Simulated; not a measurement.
**Two runs on SbPdS**

System: SbPdS (6 atoms in the cell).
Method of the first run: DFT PBE, scalar-relativistic, plane waves, PAW, spin-polarised.

The structure was made by swapping elements on the sites of another compound; it need not be a known phase. Text and figures count atoms from 1; the logs count them from 0 in places.

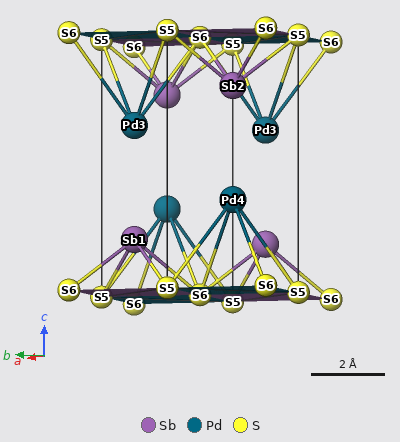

**Figure 1.** The structure (polyhedral view of the cell of the calculation, seen at an oblique angle; polyhedra are completed across the faces of the cell; atoms are numbered from 1 in the order of the input). An atom can appear more than once, as a periodic image.

**Input, the first run**
```yaml
crystal:
  lattice:
    - [4.068473338, 0.0, 0.0]
    - [0.0, 4.068473338, 0.0]
    - [0.0, 0.0, 7.160005779]
  atoms:
    - { symbol: Sb, position: [0.5, 0.0, 0.2055] }
    - { symbol: Sb, position: [0.0, 0.5, 0.7945] }
    - { symbol: Pd, position: [0.5, 0.0, 0.6485], spin: 1.0 }
    - { symbol: Pd, position: [0.0, 0.5, 0.3515], spin: 1.0 }
    - { symbol: S, position: [0.0, 0.0, 0.0] }
    - { symbol: S, position: [0.5, 0.5, 0.0] }
basis:
  ecutwfc: 420
kpoints:
  mp_grid: { grid: [4, 4, 4] }
hamiltonian:
  xc: pbe
scf:
  occupations: { method: gaussian, width: 0.1 }
  lower_state_search: "off"
output:
  forces: true
  stress: true
  eigenvalues: true
  populations: true
magnetization:
  spin_polarized: true
```

Launched with:
```bash
dft run input.yaml --threads 1 --pin off --max-ram 2560MiB --backend cpu --events-out ev --progress --plain --runs-dir out
```

Hardware: 1 thread of Arm Neoverse V1, 24 GiB of memory available, shared host.

**Output, shortened to warnings, some set-up lines, iterations and results (the first run)**
```
WARN: the starting moments were not kept: the SCF closed with an absolute magnetisation of 1.0e-5 μB, where they sum to 2 μB in size (2 sites). That is at most 0.1 of that sum. Measured as dr2_m measures the in/out step, that magnetisation stands 9.3e-12 eV from none, at or under the dr2_threshold of 1.0e-7 eV: it is no larger than a step whose dr2_m would equal this threshold. The system may …
Basis set: ecut = 420 eV, 2343 PW (Γ), exchange–correlation on 60×60×96 points (8 copies of the dense FFT grid, shifted against one another)
Symmetry: 16 space group operations
k-points: 18 of 64
Initial density: superposition of atomic densities (chi_scale 0.1, normalization cell)
[...]
SCF iter   1: F=—  HF=-28719.325255 eV  |F-HF|=—  |Δ(HF+E_count)|=         —  Δρ=8.16e-2 (↑8.16e-2 ↓5.64e-2)  dr2=4.91e1  dr2_m=2.38e-1  M=1.174 μB ∫|m|=1.507 μB  β_m=0.30  …
SCF iter   2: F=—  HF=-28715.261648 eV  |F-HF|=—  |Δ(HF+E_count)|=    4.06e0  Δρ=3.33e-2 (↑2.75e-2 ↓3.33e-2)  dr2=1.47e0  dr2_m=7.70e-1  M=0.088 μB ∫|m|=0.449 μB  β_m=0.30  …
SCF iter   3: F=—  HF=-28715.197708 eV  |F-HF|=—  |Δ(HF+E_count)|=   6.39e-2  Δρ=2.41e-2 (↑2.06e-2 ↓2.41e-2)  dr2=6.61e-1  dr2_m=4.31e-1  M=0.067 μB ∫|m|=0.343 μB  β_m=0.30  …
SCF iter   4: F=—  HF=-28715.167090 eV  |F-HF|=—  |Δ(HF+E_count)|=   3.06e-2  Δρ=1.55e-2 (↑1.55e-2 ↓1.52e-2)  dr2=5.10e-2  dr2_m=2.44e-1  M=0.048 μB ∫|m|=0.260 μB  β_m=0.30  …
SCF iter   5: F=—  HF=-28715.188989 eV  |F-HF|=—  |Δ(HF+E_count)|=   2.19e-2  Δρ=1.17e-2 (↑1.10e-2 ↓1.17e-2)  dr2=1.45e-2  dr2_m=1.36e-1  M=0.033 μB ∫|m|=0.208 μB  β_m=0.30  …
[... 6 lines ...]
SCF iter  12: F=—  HF=-28715.228498 eV  |F-HF|=—  |Δ(HF+E_count)|=   9.17e-7  Δρ=9.36e-6 (↑9.36e-6 ↓7.35e-6)  dr2=5.28e-7  dr2_m=5.33e-8  M=0.000 μB ∫|m|=0.001 μB  β_m=0.85  …
SCF iter  13: F=-28715.228498 eV  HF=-28715.228498 eV  |F-HF|=2.02e-9  |Δ(HF+E_count)|=   1.05e-7  Δρ=1.71e-6 (↑1.44e-6 ↓1.71e-6)  dr2=5.33e-9  dr2_m=1.99e-9  M=0.000 μB …
SCF iter  14: F=-28715.228498 eV  HF=-28715.228498 eV  |F-HF|=5.28e-10  |Δ(HF+E_count)|=   5.44e-9  Δρ=4.56e-7 (↑4.56e-7 ↓4.55e-7)  dr2=9.03e-10  dr2_m=1.24e-10  M=0.000 μB …
SCF iter  15: F=-28715.228498 eV  HF=-28715.228498 eV  |F-HF|=7.28e-12  |Δ(HF+E_count)|=  1.75e-10  Δρ=1.48e-7 (↑1.48e-7 ↓1.10e-7)  dr2=3.22e-11  dr2_m=1.15e-11  M=0.000 μB …
SCF 1 converged in 15 iterations: F = -28715.228498 eV  dr2 = 3.22e-11
SCF converged after 15 iterations
Magnetization: 0.0000 μB (39.0000 up, 39.0000 down)
Absolute magnetization: 0.0000 μB (∫|ρ↑−ρ↓|, with the PAW one-centre terms)
Spin contamination: 0.0000 ħ² per cell (⟨S²⟩ above its minimum at these occupations)
Per-site moments (μB) at R_I (Å): [(-1.702177482033932e-7, 1.0356199586086157), (-1.7021774815676106e-7, 1.0356199586086157), (3.511750846439805e-7, 1.2626150598987465), (3.511750847147462e-7, 1.2626150598987462), (2.7422599230593562e-6, 1.0356199586086157), (2.742259922969251e-6, …
Free energy (F): -28715.228498 eV
Harris-Foulkes:  -28715.228498 eV  (|F-HF|=7.28e-12)
Internal energy: -28715.215899 eV  (E = F + TS)
E sigma→0 (E₀):  -28715.222198 eV
Entropy (-TS):   -0.012599 eV (-2.100 meV/atom)
Fermi energy:    12.656792 eV
--- Per-component energies (eV) ---
  E_band       = -718.849551
  E_kinetic    = 1670.724800
  E_local      = -7868.900331  (includes V_loc(G=0)·N_el)
  E_nonlocal   = 1224.589502
  E_hartree    = 3356.821518
  E_xc         = -810.542239
  E_vxc        = -793.266826  (∫ρ·V_xc dr)
  E_paw        = -17857.321723  (= ΣΔE_a)
  E_vpaw       = -1665.640503  (= ΣTr[D̂ρ^β])
  E_aug_tail   = 0.000407  (compensation charges beyond the density's cutoff)
  E_ewald      = -8430.587832
  E_smearing   = -0.012599  (= −TS)
  E_closure    = 0.000000  (closes the sum)
  Σ components = -28715.228498   (vs F -28715.228498, Δ=0.00e0)
--- Forces (eV/Å), atoms counted from 1 ---
  atom   1  Sb     0.00000000     0.00000000     3.20466932
  atom   2  Sb     0.00000000     0.00000000    -3.20466932
  atom   3  Pd     0.00000000     0.00000000    -0.82310425
  atom   4  Pd     0.00000000     0.00000000     0.82310425
  atom   5  S      0.00000000     0.00000000    -0.00000000
  atom   6  S      0.00000000     0.00000000     0.00000000
  max |Σ_I F_I| component: 0.00e0 eV/Å
--- Stress (GPa, compression-positive) ---
       13.999177       0.000000       0.000000
        0.000000      13.999177       0.000000
        0.000000       0.000000       4.484290
  P = ⅓ Tr σ = 10.8275 GPa (108.275 kbar)
--- Löwdin populations: 6 sites ---
  site symbol       q [e]    m [muB]
     0     Sb     14.8177    -0.0000
     1     Sb     14.8177    -0.0000
     2     Pd     17.5194     0.0000
     3     Pd     17.5194     0.0000
     4      S      6.2427     0.0000
     5      S      6.2427     0.0000
  spilling = 0.010775 (of n_electrons = 78.000000)
```

The input of the second run differs as follows (lines with − go, lines with + come):
```diff
-    - { symbol: Pd, position: [0.5, 0.0, 0.6485], spin: 1.0 }
-    - { symbol: Pd, position: [0.0, 0.5, 0.3515], spin: 1.0 }
+    - { symbol: Pd, position: [0.5, 0.0, 0.6485] }
+    - { symbol: Pd, position: [0.0, 0.5, 0.3515] }
-  populations: true
-magnetization:
-  spin_polarized: true
```

Predict how the results change.

The energy is the same within 0.01 meV per atom. The SCF takes 8 iterations against 15. On the same kind of shared host the second run took about 0.25 times as long. The two runs start from different initial densities, which also moves the count.

**Output, shortened to warnings, some set-up lines, iterations and results (the second run)**
```
Basis set: ecut = 420 eV, 2343 PW (Γ), exchange–correlation on 60×60×96 points (8 copies of the dense FFT grid, shifted against one another)
Symmetry: 16 space group operations
k-points: 18 of 64
Initial density: superposition of atomic densities (neutral atoms: chi_scale 0, normalization atom), corrected by the library's trained network
[...]
SCF iter   1: F=—  HF=-28715.244804 eV  |F-HF|=—  |Δ(HF+E_count)|=         —  Δρ=5.99e-3  dr2=1.12e-1  ethr=1.77e-3  ⟨swp⟩=6.8  Hψ=3433  notcnv=0
SCF iter   2: F=—  HF=-28715.235984 eV  |F-HF|=—  |Δ(HF+E_count)|=   8.82e-3  Δρ=3.52e-3  dr2=6.34e-2  ethr=1.44e-4  ⟨swp⟩=1.1  Hψ=992  notcnv=0  defer=3
SCF iter   3: F=—  HF=-28715.228555 eV  |F-HF|=—  |Δ(HF+E_count)|=   7.43e-3  Δρ=1.08e-3  dr2=2.15e-3  ethr=8.12e-5  ⟨swp⟩=1.6  Hψ=859  notcnv=0  defer=3
SCF iter   4: F=—  HF=-28715.228410 eV  |F-HF|=—  |Δ(HF+E_count)|=   1.44e-4  Δρ=3.98e-4  dr2=5.09e-4  ethr=2.75e-6  ⟨swp⟩=2.0  Hψ=1067  notcnv=0
SCF iter   5: F=—  HF=-28715.228362 eV  |F-HF|=—  |Δ(HF+E_count)|=   4.84e-5  Δρ=1.22e-4  dr2=6.16e-5  ethr=6.53e-7  ⟨swp⟩=1.3  Hψ=820  notcnv=0
SCF iter   6: F=—  HF=-28715.228497 eV  |F-HF|=—  |Δ(HF+E_count)|=   1.35e-4  Δρ=3.88e-5  dr2=2.48e-6  ethr=7.90e-8  ⟨swp⟩=2.0  Hψ=1000  notcnv=0
SCF iter   7: F=—  HF=-28715.228498 eV  |F-HF|=—  |Δ(HF+E_count)|=   7.81e-7  Δρ=1.60e-5  dr2=4.26e-7  ethr=3.18e-9  ⟨swp⟩=2.0  Hψ=1125  notcnv=0
SCF iter   8: F=-28715.228498 eV  HF=-28715.228498 eV  |F-HF|=3.10e-9  |Δ(HF+E_count)|=   9.12e-8  Δρ=5.20e-6  dr2=3.67e-8  ethr=1.28e-10  ⟨swp⟩=7.8  Hψ=3112  notcnv=0
SCF 1 converged in 8 iterations: F = -28715.228498 eV  dr2 = 3.67e-8
SCF converged after 8 iterations
Free energy (F): -28715.228498 eV
Harris-Foulkes:  -28715.228498 eV  (|F-HF|=3.10e-9)
Internal energy: -28715.215899 eV  (E = F + TS)
E sigma→0 (E₀):  -28715.222198 eV
Entropy (-TS):   -0.012599 eV (-2.100 meV/atom)
Fermi energy:    12.656764 eV
--- Per-component energies (eV) ---
  E_band       = -718.854083
  E_kinetic    = 1670.724181
  E_local      = -7868.902923  (includes V_loc(G=0)·N_el)
  E_nonlocal   = 1224.590877
  E_hartree    = 3356.823787
  E_xc         = -810.542168
  E_vxc        = -793.266716  (∫ρ·V_xc dr)
  E_paw        = -17857.322228  (= ΣΔE_a)
  E_vpaw       = -1665.641633  (= ΣTr[D̂ρ^β])
  E_aug_tail   = 0.000407  (compensation charges beyond the density's cutoff)
  E_ewald      = -8430.587832
  E_smearing   = -0.012599  (= −TS)
  E_closure    = -0.000000  (closes the sum)
  Σ components = -28715.228498   (vs F -28715.228498, Δ=0.00e0)
--- Forces (eV/Å), atoms counted from 1 ---
  atom   1  Sb     0.00000000     0.00000000     3.20463973
  atom   2  Sb     0.00000000     0.00000000    -3.20463973
  atom   3  Pd     0.00000000     0.00000000    -0.82309362
  atom   4  Pd     0.00000000     0.00000000     0.82309362
  atom   5  S      0.00000000     0.00000000     0.00000000
  atom   6  S      0.00000000     0.00000000     0.00000000
  max |Σ_I F_I| component: 0.00e0 eV/Å
--- Stress (GPa, compression-positive) ---
       13.999067       0.000000       0.000000
        0.000000      13.999067       0.000000
        0.000000       0.000000       4.484361
  P = ⅓ Tr σ = 10.8275 GPa (108.275 kbar)
```

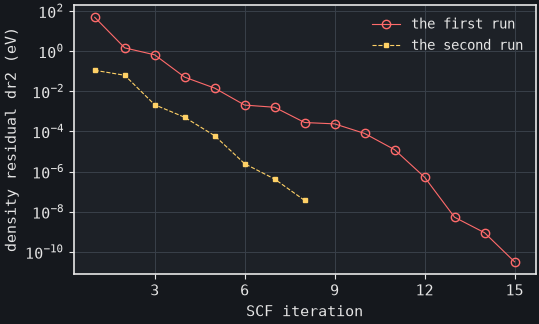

**Figure 2.** Convergence of the two runs: density residual dr2 against the SCF iteration. The first run takes 15 iterations in all, and the second run takes 8.

**The two runs side by side**

| quantity | the first run | the second run |
| --- | --- | --- |
| outcome | converged | converged |
| free energy per atom (eV) | −4785.8714 | −4785.8714 |
| energy per atom, smearing taken to zero (eV) | −4785.8704 | −4785.8704 |
| gap on the mesh (eV) | 0.00 | 0.00 |
| net moment of the cell (μB) | 0.00 | – |
| absolute moment of the cell (μB) | 0.00 | – |
| pressure (GPa) | 10.83 | 10.83 |
| largest force (eV/Å) | 3.205 | 3.205 |
| SCF iterations | 15 | 8 |
| irreducible k-points | 18 | 18 |
| plane waves at Γ | 2343 | 2343 |
| wall time (shared host) | 26 s | 6.6 s |

For the first run: Warnings: some starting moments were not kept.
